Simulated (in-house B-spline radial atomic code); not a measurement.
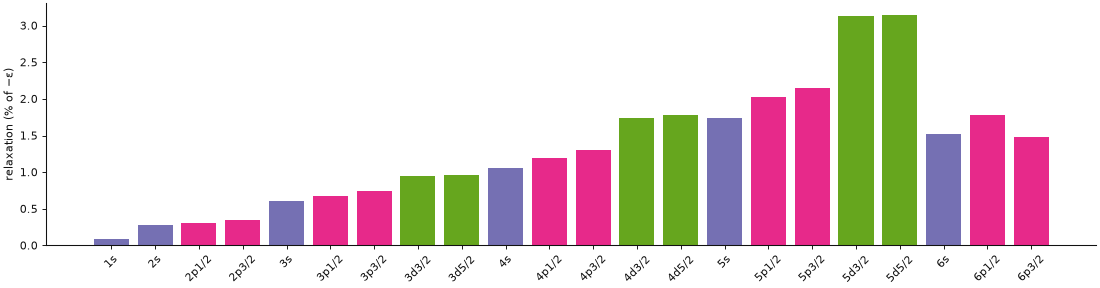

Pu³⁺ (Z = 94, 91 electrons); electrons: [Rn] 5f5 (open shells shared over both j by 2j + 1). Computed with an in-house B-spline radial code: Dirac-Hartree-Fock, average of configuration, Fermi nucleus, basis-set limit. One electron is taken from each of the shells shown in turn, and the ion is relaxed; bars are coloured by l. The plot shows the relaxation energy, Koopmans' value −ε less the difference of self-consistent energies, as a share of −ε.

> Read the relaxation energies.

Among the shells shown the largest bar is that of 5d5/2. 1s: −ε = 122.7 keV, relaxed 122.6 keV, relaxation 106.6 eV (0.087 %); 2s: −ε = 23.32 keV, relaxed 23.26 keV, relaxation 63.9 eV (0.27 %); 2p1/2: −ε = 22.48 keV, relaxed 22.41 keV, relaxation 69.9 eV (0.31 %); 2p3/2: −ε = 18.22 keV, relaxed 18.15 keV, relaxation 63.4 eV (0.35 %); 3s: −ε = 6034 eV, relaxed 5998 eV, relaxation 36.4 eV (0.60 %); 3p1/2: −ε = 5652 eV, relaxed 5614 eV, relaxation 38.1 eV (0.67 %); 3p3/2: −ε = 4654 eV, relaxed 4619 eV, relaxation 34.5 eV (0.74 %); 3d3/2: −ε = 4054 eV, relaxed 4016 eV, relaxation 38.3 eV (0.94 %).

Timing: 23 timed runs behind this took 1.8 to 2.2 s of wall time each (median 1.9 s), on one thread (processor not recorded).
